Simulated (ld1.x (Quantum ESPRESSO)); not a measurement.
# Ga: generating and testing an ultrasoft potential, part 2 of 2

Aim: build the potential from the settings below, then test how well it stands in for the atom: other configurations, scattering, ghost states and the plane-wave cutoff that it needs.

ld1.x (Quantum ESPRESSO) 7.5; LDA (PW92), scalar-relativistic. Earlier steps stand in the parts before.

## (3) Configuration tests

Contents of Ga.test.in:

```
 &input
   title='Ga', zed=31., rel=1, dft='PW', iswitch=2,
   config='[Ar] 3d10 4s1.5 4p0'
 /
 &test
   file_pseudo='Ga.UPF', nconf=10,
   configts(1)='3s2 3p6 3d10 4s1.5 4p0',
   configts(2)='3s2 3p6 3d10 4s2 4p1',
   configts(3)='3s2 3p6 3d10 4s2 4p0',
   configts(4)='3s2 3p6 3d10 4s1 4p0',
   configts(5)='3s2 3p6 3d9 4s2 4p1',
   configts(6)='3s2 3p6 3d10 4s1 4p1',
   configts(7)='3s2 3p6 3d9 4s0 4p0',
   configts(8)='3s2 3p6 3d10 4s2 4p1.3',
   configts(9)='3s2 3p6 3d10 4s1.5 4p0', lsdts(9)=1,
   configts(10)='3s2 3p6 3d10 4s2 4p1', lsdts(10)=1
 /
```

Started as:

```console
$ ld1.x < Ga.test.in > Ga.test.out
```

Ga.test.out, the pseudopotential blocks, each with the warnings that came before it:

```text
     Warning: n=1, l=0 expected 0 nodes, found 1
     ---------------------- Testing the pseudopotential ----------------------

     Ga
     scalar relativistic calculation

     atomic number is 31.00   valence charge is 21.00
     dft =PW   lsd =0 sic =0 latt =0  beta=0.20 tr2=1.0E-14
     mesh =1205 r(mesh) = 101.09016 xmin = -7.00 dx = 0.01250

     n l     nl             e AE (Ry)        e PS (Ry)    De AE-PS (Ry)
     1 0     3S   1( 2.00)      -11.88414      -12.11124        0.22710  !
     2 1     3P   1( 6.00)       -8.29933       -8.51967        0.22034  !
     3 2     3D   1(10.00)       -2.46887       -2.67210        0.20323  !
     2 0     4S   1( 1.50)       -1.57792       -1.34885       -0.22907  !
     3 1     4P   1( 0.00)       -0.99647       -1.01335        0.01688  !

     eps = 1.8E-15  iter = 14

     Etot =   -3881.111469 Ry,   -1940.555734 Ha,  -52805.211622 eV
     Etotps =  -506.417714 Ry,    -253.208857 Ha,   -6890.164011 eV

     Ekin =      63.999836 Ry,      31.999918 Ha,     870.762129 eV
     Encl =   -1080.669673 Ry,    -540.334836 Ha,  -14703.259937 eV
     Ehrt =     415.966317 Ry,     207.983159 Ha,    5659.510065 eV
     Ecxc =     -42.891450 Ry,     -21.445725 Ha,    -583.567908 eV
     Epseu=     137.177255 Ry,      68.588628 Ha,    1866.391641 eV

     ---------------------- End of pseudopotential test ----------------------

     ---------------------- Testing the pseudopotential ----------------------

     Ga
     scalar relativistic calculation

     atomic number is 31.00   valence charge is 21.00
     dft =PW   lsd =0 sic =0 latt =0  beta=0.20 tr2=1.0E-14
     mesh =1205 r(mesh) = 101.09016 xmin = -7.00 dx = 0.01250

     n l     nl             e AE (Ry)        e PS (Ry)    De AE-PS (Ry)
     1 0     3S   1( 2.00)      -10.83629      -11.06200        0.22571  !
     2 1     3P   1( 6.00)       -7.25132       -7.47496        0.22364  !
     3 2     3D   1(10.00)       -1.42640       -1.64243        0.21604  !
     2 0     4S   1( 2.00)       -0.67400       -0.53301       -0.14099  !
     3 1     4P   1( 1.00)       -0.20088       -0.21907        0.01820  !

     eps = 6.0E-15  iter = 29

     Etot =   -3882.243583 Ry,   -1941.121791 Ha,  -52820.614817 eV
     Etotps =  -507.468051 Ry,    -253.734026 Ha,   -6904.454574 eV
     dEtot_ae =      -1.132114 Ry
     dEtot_ps =      -1.050337 Ry,   Delta E=      -0.081777 Ry

     Ekin =      69.074039 Ry,      34.537019 Ha,     939.800177 eV
     Encl =   -1103.074845 Ry,    -551.537423 Ha,  -15008.097838 eV
     Ehrt =     436.635606 Ry,     218.317803 Ha,    5940.730058 eV
     Ecxc =     -43.604029 Ry,     -21.802014 Ha,    -593.263037 eV
     Epseu=     133.501178 Ry,      66.750589 Ha,    1816.376065 eV

     ---------------------- End of pseudopotential test ----------------------

     ---------------------- Testing the pseudopotential ----------------------

     Ga
     scalar relativistic calculation

     atomic number is 31.00   valence charge is 21.00
     dft =PW   lsd =0 sic =0 latt =0  beta=0.20 tr2=1.0E-14
     mesh =1205 r(mesh) = 101.09016 xmin = -7.00 dx = 0.01250

     n l     nl             e AE (Ry)        e PS (Ry)    De AE-PS (Ry)
     1 0     3S   1( 2.00)      -11.45142      -11.73377        0.28236  !
     2 1     3P   1( 6.00)       -7.86666       -8.14193        0.27528  !
     3 2     3D   1(10.00)       -2.04010       -2.29570        0.25561  !
     2 0     4S   1( 2.00)       -1.22402       -1.04690       -0.17712  !
     3 1     4P   1( 0.00)       -0.68347       -0.71200        0.02853  !

     eps = 6.4E-15  iter = 17

     Etot =   -3881.811222 Ry,   -1940.905611 Ha,  -52814.732244 eV
     Etotps =  -507.016169 Ry,    -253.508085 Ha,   -6898.306409 eV
     dEtot_ae =      -0.699753 Ry
     dEtot_ps =      -0.598455 Ry,   Delta E=      -0.101298 Ry

     Ekin =      64.397960 Ry,      32.198980 Ha,     876.178885 eV
     Encl =   -1088.559651 Ry,    -544.279825 Ha,  -14810.608554 eV
     Ehrt =     423.351813 Ry,     211.675907 Ha,    5759.994851 eV
     Ecxc =     -43.130220 Ry,     -21.565110 Ha,    -586.816539 eV
     Epseu=     136.923928 Ry,      68.461964 Ha,    1862.944948 eV

     ---------------------- End of pseudopotential test ----------------------

     ---------------------- Testing the pseudopotential ----------------------

     Ga
     scalar relativistic calculation

     atomic number is 31.00   valence charge is 21.00
     dft =PW   lsd =0 sic =0 latt =0  beta=0.20 tr2=1.0E-14
     mesh =1205 r(mesh) = 101.09016 xmin = -7.00 dx = 0.01250

     n l     nl             e AE (Ry)        e PS (Ry)    De AE-PS (Ry)
     1 0     3S   1( 2.00)      -12.34122      -12.50915        0.16793  !
     2 1     3P   1( 6.00)       -8.75625       -8.91786        0.16161  !
     3 2     3D   1(10.00)       -2.92098       -3.06851        0.14753  !
     2 0     4S   1( 1.00)       -1.94570       -1.66006       -0.28564  !
     3 1     4P   1( 0.00)       -1.32541       -1.33646        0.01106  !

     eps = 8.3E-15  iter = 16

     Etot =   -3880.231156 Ry,   -1940.115578 Ha,  -52793.234354 eV
     Etotps =  -505.665769 Ry,    -252.832885 Ha,   -6879.933280 eV
     dEtot_ae =       0.880313 Ry
     dEtot_ps =       0.751945 Ry,   Delta E=       0.128368 Ry

     Ekin =      63.489939 Ry,      31.744970 Ha,     863.824627 eV
     Encl =   -1072.356258 Ry,    -536.178129 Ha,  -14590.150168 eV
     Ehrt =     408.356359 Ry,     204.178179 Ha,    5555.971299 eV
     Ecxc =     -42.652664 Ry,     -21.326332 Ha,    -580.319055 eV
     Epseu=     137.496855 Ry,      68.748428 Ha,    1870.740017 eV

     ---------------------- End of pseudopotential test ----------------------

     BEWARE! Errors in PS-KS equations
     Warning: n=2, l=0 expected 1 nodes, found 2
     Warning: n=2, l=1 expected 0 nodes, found 3
     Warning: n=3, l=1 expected 1 nodes, found 2
     ---------------------- Testing the pseudopotential ----------------------

     Ga
     scalar relativistic calculation

     atomic number is 31.00   valence charge is 21.00
     dft =PW   lsd =0 sic =0 latt =0  beta=0.20 tr2=1.0E-14
     mesh =1205 r(mesh) = 101.09016 xmin = -7.00 dx = 0.01250

     n l     nl             e AE (Ry)        e PS (Ry)    De AE-PS (Ry)
     1 0     3S   1( 2.00)      -12.21280      -13.56279        1.34999  !
     2 1     3P   1( 6.00)       -8.61277       -9.93457        1.32180  !
     3 2     3D   1( 9.00)       -2.73472       -3.98085        1.24613  !
     2 0     4S   1( 2.00)       -1.44002       -1.83701        0.39699  !
     3 1     4P   1( 1.00)       -0.83263       -0.83263        0.00000

     eps = 1.4E-15  iter = 22

     Etot =   -3880.187678 Ry,   -1940.093839 Ha,  -52792.642805 eV
     Etotps =  -504.730714 Ry,    -252.365357 Ha,   -6867.211198 eV
     dEtot_ae =       0.923791 Ry
     dEtot_ps =       1.687001 Ry,   Delta E=      -0.763210 Ry

     Ekin =      61.087443 Ry,      30.543721 Ha,     831.136998 eV
     Encl =   -1047.392319 Ry,    -523.696160 Ha,  -14250.498473 eV
     Ehrt =     390.700244 Ry,     195.350122 Ha,    5315.747620 eV
     Ecxc =     -41.031759 Ry,     -20.515880 Ha,    -558.265522 eV
     Epseu=     131.905678 Ry,      65.952839 Ha,    1794.668178 eV

     ---------------------- End of pseudopotential test ----------------------

     ---------------------- Testing the pseudopotential ----------------------

     Ga
     scalar relativistic calculation

     atomic number is 31.00   valence charge is 21.00
     dft =PW   lsd =0 sic =0 latt =0  beta=0.20 tr2=1.0E-14
     mesh =1205 r(mesh) = 101.09016 xmin = -7.00 dx = 0.01250

     n l     nl             e AE (Ry)        e PS (Ry)    De AE-PS (Ry)
     1 0     3S   1( 2.00)      -11.58838      -11.65318        0.06479  !
     2 1     3P   1( 6.00)       -8.00336       -8.07063        0.06728  !
     3 2     3D   1(10.00)       -2.17277       -2.24621        0.07344  !
     2 0     4S   1( 1.00)       -1.30447       -1.06899       -0.23549  !
     3 1     4P   1( 1.00)       -0.74925       -0.71987       -0.02938  !

     eps = 1.2E-15  iter = 27

     Etot =   -3881.263599 Ry,   -1940.631799 Ha,  -52807.281452 eV
     Etotps =  -506.673344 Ry,    -253.336672 Ha,   -6893.642036 eV
     dEtot_ae =      -0.152130 Ry
     dEtot_ps =      -0.255630 Ry,   Delta E=       0.103500 Ry

     Ekin =      71.420741 Ry,      35.710371 Ha,     971.728687 eV
     Encl =   -1091.026841 Ry,    -545.513421 Ha,  -14844.176389 eV
     Ehrt =     424.440355 Ry,     212.220177 Ha,    5774.805215 eV
     Ecxc =     -43.258395 Ry,     -21.629197 Ha,    -588.560444 eV
     Epseu=     131.750796 Ry,      65.875398 Ha,    1792.560894 eV

     ---------------------- End of pseudopotential test ----------------------

     ---------------------- Testing the pseudopotential ----------------------

     Ga
     scalar relativistic calculation

     atomic number is 31.00   valence charge is 21.00
     dft =PW   lsd =0 sic =0 latt =0  beta=0.20 tr2=1.0E-14
     mesh =1205 r(mesh) = 101.09016 xmin = -7.00 dx = 0.01250

     n l     nl             e AE (Ry)        e PS (Ry)    De AE-PS (Ry)
     1 0     3S   1( 2.00)      -15.10086      -15.39197        0.29111  !
     2 1     3P   1( 6.00)      -11.49733      -11.76278        0.26545  !
     3 2     3D   1( 9.00)       -5.58998       -5.79596        0.20598  !
     2 0     4S   1( 0.00)       -3.74465       -3.17409       -0.57056  !
     3 1     4P   1( 0.00)       -2.93891       -2.93891        0.00000

     eps = 6.6E-15  iter = 12

     Etot =   -3873.188063 Ry,   -1936.594032 Ha,  -52697.408200 eV
     Etotps =  -498.859175 Ry,    -249.429588 Ha,   -6787.324850 eV
     dEtot_ae =       7.923405 Ry
     dEtot_ps =       7.558539 Ry,   Delta E=       0.364867 Ry

     Ekin =      58.213591 Ry,      29.106795 Ha,     792.036255 eV
     Encl =   -1009.023344 Ry,    -504.511672 Ha,  -13728.461978 eV
     Ehrt =     358.038043 Ry,     179.019021 Ha,    4871.355738 eV
     Ecxc =     -39.936003 Ry,     -19.968002 Ha,    -543.357007 eV
     Epseu=     133.848539 Ry,      66.924269 Ha,    1821.102141 eV

     ---------------------- End of pseudopotential test ----------------------

     ---------------------- Testing the pseudopotential ----------------------

     Ga
     scalar relativistic calculation

     atomic number is 31.00   valence charge is 21.00
     dft =PW   lsd =0 sic =0 latt =0  beta=0.20 tr2=1.0E-14
     mesh =1205 r(mesh) = 101.09016 xmin = -7.00 dx = 0.01250

     n l     nl             e AE (Ry)        e PS (Ry)    De AE-PS (Ry)
     1 0     3S   1( 2.00)      -10.69325      -10.91636        0.22311  !
     2 1     3P   1( 6.00)       -7.10825       -7.32966        0.22141  !
     3 2     3D   1(10.00)       -1.28341       -1.49802        0.21461  !
     2 0     4S   1( 2.00)       -0.54006       -0.40508       -0.13498  !
     3 1     4P   1( 1.30)       -0.08453       -0.10165        0.01712  !

     eps = 6.4E-15  iter = 29

     Etot =   -3882.285942 Ry,   -1941.142971 Ha,  -52821.191141 eV
     Etotps =  -507.515783 Ry,    -253.757892 Ha,   -6905.104001 eV
     dEtot_ae =      -1.174473 Ry
     dEtot_ps =      -1.098069 Ry,   Delta E=      -0.076404 Ry

     Ekin =      69.485565 Ry,      34.742782 Ha,     945.399270 eV
     Encl =   -1106.160066 Ry,    -553.080033 Ha,  -15050.074400 eV
     Ehrt =     439.661818 Ry,     219.830909 Ha,    5981.903776 eV
     Ecxc =     -43.698564 Ry,     -21.849282 Ha,    -594.549251 eV
     Epseu=     133.195464 Ry,      66.597732 Ha,    1812.216604 eV

     ---------------------- End of pseudopotential test ----------------------

     ---------------------- Testing the pseudopotential ----------------------

     Ga
     scalar relativistic calculation

     atomic number is 31.00   valence charge is 21.00
     dft =PW   lsd =1 sic =0 latt =0  beta=0.20 tr2=1.0E-14
     mesh =1205 r(mesh) = 101.09016 xmin = -7.00 dx = 0.01250

     n l     nl             e AE (Ry)        e PS (Ry)    De AE-PS (Ry)
     1 0     3S   1( 1.00)      -11.88459      -12.11050        0.22591  !
     2 1     3P   1( 3.00)       -8.30017       -8.51933        0.21916  !
     3 2     3D   1( 5.00)       -2.47194       -2.67349        0.20155  !
     2 0     4S   1( 1.00)       -1.59674       -1.36742       -0.22931  !
     3 1     4P   1( 0.00)       -1.01320       -1.02670        0.01350  !
     1 0     3S   2( 1.00)      -11.88212      -12.11016        0.22804  !
     2 1     3P   2( 3.00)       -8.29692       -8.51819        0.22128  !
     3 2     3D   2( 5.00)       -2.46416       -2.66888        0.20471  !
     2 0     4S   2( 0.50)       -1.55617       -1.32682       -0.22935  !
     3 1     4P   2( 0.00)       -0.97698       -0.99717        0.02019  !

     eps = 9.0E-15  iter = 16

     Etot =   -3881.116522 Ry,   -1940.558261 Ha,  -52805.280380 eV
     Etotps =  -506.422764 Ry,    -253.211382 Ha,   -6890.232718 eV
     dEtot_ae =      -0.005054 Ry
     dEtot_ps =      -0.005050 Ry,   Delta E=      -0.000004 Ry

     Ekin =      64.002938 Ry,      32.001469 Ha,     870.804327 eV
     Encl =   -1080.689753 Ry,    -540.344876 Ha,  -14703.533137 eV
     Ehrt =     415.982882 Ry,     207.991441 Ha,    5659.735434 eV
     Ecxc =     -42.897700 Ry,     -21.448850 Ha,    -583.652944 eV
     Epseu=     137.178870 Ry,      68.589435 Ha,    1866.413602 eV

     ---------------------- End of pseudopotential test ----------------------

     ---------------------- Testing the pseudopotential ----------------------

     Ga
     scalar relativistic calculation

     atomic number is 31.00   valence charge is 21.00
     dft =PW   lsd =1 sic =0 latt =0  beta=0.20 tr2=1.0E-14
     mesh =1205 r(mesh) = 101.09016 xmin = -7.00 dx = 0.01250

     n l     nl             e AE (Ry)        e PS (Ry)    De AE-PS (Ry)
     1 0     3S   1( 1.00)      -10.83204      -11.05958        0.22754  !
     2 1     3P   1( 3.00)       -7.24731       -7.47028        0.22297  !
     3 2     3D   1( 5.00)       -1.42402       -1.63836        0.21434  !
     2 0     4S   1( 1.00)       -0.69006       -0.54861       -0.14145  !
     3 1     4P   1( 1.00)       -0.21751       -0.23565        0.01814  !
     1 0     3S   2( 1.00)      -10.83081      -11.04504        0.21423  !
     2 1     3P   2( 3.00)       -7.24563       -7.46120        0.21557  !
     3 2     3D   2( 5.00)       -1.41909       -1.62944        0.21035  !
     2 0     4S   2( 1.00)       -0.64794       -0.50707       -0.14087  !
     3 1     4P   2( 0.00)       -0.17458       -0.19230        0.01772  !

     eps = 7.6E-15  iter = 26

     Etot =   -3882.254219 Ry,   -1941.127110 Ha,  -52820.759536 eV
     Etotps =  -507.478850 Ry,    -253.739425 Ha,   -6904.601500 eV
     dEtot_ae =      -1.142751 Ry
     dEtot_ps =      -1.061136 Ry,   Delta E=      -0.081615 Ry

     Ekin =      69.304695 Ry,      34.652347 Ha,     942.938405 eV
     Encl =   -1103.293354 Ry,    -551.646677 Ha,  -15011.070802 eV
     Ehrt =     436.807973 Ry,     218.403987 Ha,    5943.075240 eV
     Ecxc =     -43.624616 Ry,     -21.812308 Ha,    -593.543143 eV
     Epseu=     133.326453 Ry,      66.663226 Ha,    1813.998800 eV

     ---------------------- End of pseudopotential test ----------------------
```

1 test gave no usable energy difference (3s2 3p6 3d9 4s2 4p1).

Excitation and ionisation energies from 3s2 3p6 3d10 4s1.5 4p0, with the error of the potential. Spin-polarised rows fill open shells by Hund's rule and count from the unpolarised reference.

| valence configuration | charge | ΔE all-electron (eV) | error AE − PS (meV) |
| --- | --- | --- | --- |
| 3s2 3p6 3d10 4s2 4p1 | 0 | -15.403 | -1113 |
| 3s2 3p6 3d10 4s2 4p0 | +1 | -9.521 | -1378 |
| 3s2 3p6 3d10 4s1 4p0 | +2 | 11.977 | +1747 |
| 3s2 3p6 3d10 4s1 4p1 | +1 | -2.070 | +1408 |
| 3s2 3p6 3d9 4s0 4p0 | +4 | 107.803 | +4964 |
| 3s2 3p6 3d10 4s2 4p1.3 | -0.3 | -15.980 | -1040 |
| 3s2 3p6 3d10 4s1.5 4p0 (spin-polarised) | +1.5 | -0.069 | -0.1 |
| 3s2 3p6 3d10 4s2 4p1 (spin-polarised) | 0 | -15.548 | -1110 |

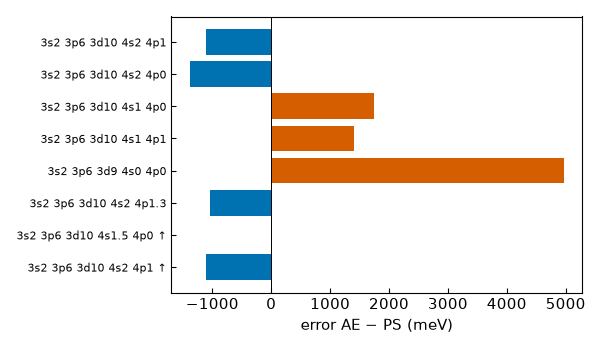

Error of the potential in each test configuration; ↑ marks spin-polarised tests.

## (4) Logarithmic derivatives

Taken from the files of the generation run. The phase is arctan(r·u′/u) with u = r·R, unwrapped, with energies in Ry. A pole is an energy at which the radial function vanishes at the test radius. The pseudo phase is shifted by a multiple of π to meet the all-electron one at the reference energy. Levels narrower than the energy grid can be missing from the poles. Left out: s, p, where the overlap operator is not positive , so their phases aren't trusted. The last column is the largest difference on the grid between −1 and +1 Ry.

| channel | radius (bohr) | reference (Ry) | poles AE | poles PS | window around the reference with phases within 0.05 rad (Ry) | largest difference near zero (rad) |
| --- | --- | --- | --- | --- | --- | --- |
| d | 1.71 | -2.47 | -2.10 | -2.26 | not even at the reference energy | 0.235 |

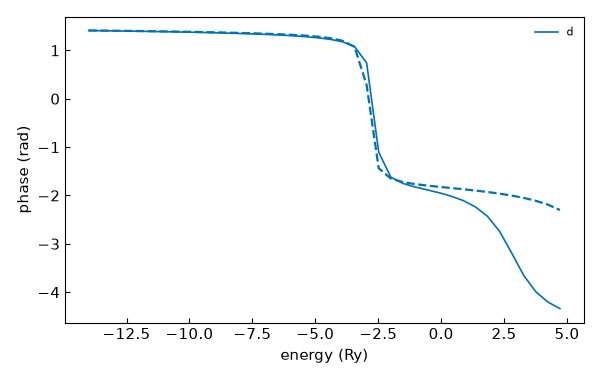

All-electron (solid) and pseudo (dashed) phases against energy.

## (5) Plane-wave convergence, by spherical Bessel functions

A separate test, outside the generator: the pseudo-atom's Hamiltonian at the reference potential is diagonalised in spherical Bessel functions j_l(qr) that vanish at 20 bohr, with q² up to the cutoff.

Even at 400 Ry an occupied level stays 1209 mRy from its reference, so no cutoffs are read; the levels have long settled, so the basis size isn't the cause: the level found isn't the valence state, or the test fails for this file. The overlap operator is not positive in s, p (lowest eigenvalue -4.422), so the test is not defined there. The ghost test is not conclusive.

## (6) What came out

What follows sums up all 2 parts.

| quantity | value |
| --- | --- |
| cutoffs | not determined |
| bound ghosts | not determined |
| largest miss of a reference level | 3117 meV (4s) |
| largest test error (AE − PS), unpolarised tests | +4964 meV, for 3s2 3p6 3d9 4s0 4p0 (1 test unsolved) |
| largest phase difference near zero energy, channels read | 0.235 rad |
| lowest eigenvalue of the overlap (Bessel basis) | -4.422 (p) |

What this shows: The overlap operator is not positive definite in s, p, so a plane-wave run would break down once the basis is large enough. Already in the reference configuration the 4s level is off by 3117 meV. By total energies transferability is poor: the largest error is 4964 meV on 107.8 eV, for 3s2 3p6 3d9 4s0 4p0. That test lies far up in energy; among those under 40 eV, nearer to bonding, the largest error is 1747 meV. Of the tests 1 gave no usable energy difference, which is a warning in itself. Even at 400 Ry an occupied level stays 1209 mRy from its reference, so no cutoffs are read; the levels have long settled, so the basis size isn't the cause: the level found isn't the valence state, or the test fails for this file. Ghosts could not be judged. Near zero energy the largest phase difference among the channels read is 0.23 rad, in the d channel. These are tests on the free atom; a crystal test is still owed.

Run time: the calculation behind this took 2.3 s of wall time on one thread of Arm Neoverse V2. The machine was shared, so the time is rough.
